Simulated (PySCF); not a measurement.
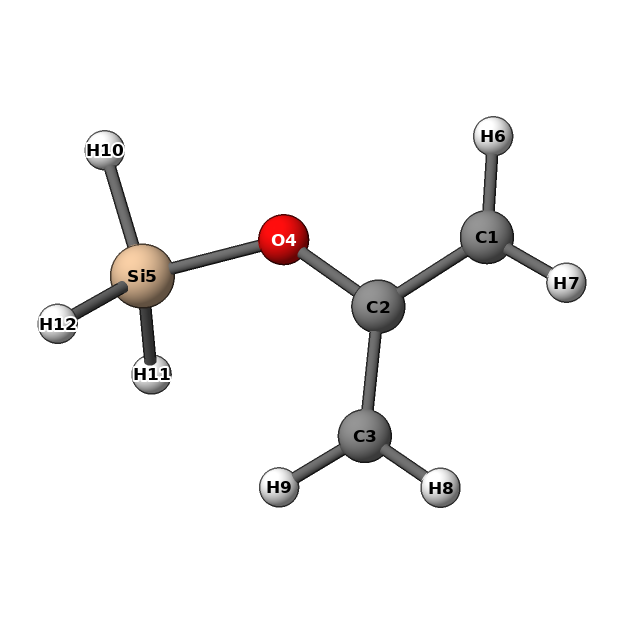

The questions are on Mulliken spin populations. State: neutral, doublet. The geometry was computed by an optimisation with GFN2-xTB. No frequency run is at hand to confirm it as a minimum. Properties computed with UKS B3LYP, pcH-1 on C H O Si, non-relativistic (PySCF 2.14.0).

Give the Mulliken spin populations atom by atom.

```json
{"atom": "C1", "value (e)": "0.72"}
{"atom": "C2", "value (e)": "−0.23"}
{"atom": "C3", "value (e)": "0.65"}
{"atom": "O4", "value (e)": "−0.01"}
{"atom": "Si5", "value (e)": "0.00"}
{"atom": "H6", "value (e)": "−0.03"}
{"atom": "H7", "value (e)": "−0.03"}
{"atom": "H8", "value (e)": "−0.03"}
{"atom": "H9", "value (e)": "−0.03"}
{"atom": "H10", "value (e)": "0.00"}
{"atom": "H11", "value (e)": "0.00"}
{"atom": "H12", "value (e)": "0.00"}
```

Mulliken values depend strongly on the basis set. The geometry is semi-empirical. Around Si such bond lengths and angles can be off by a tenth of an ångström or more and by several degrees, and values that hang on the shape move with them.

The PySCF run behind this (12 atoms in its input) took 30 s (wall time) on one thread of Arm Neoverse V1, with a peak memory of 0.79 GiB. The host was shared with other jobs.
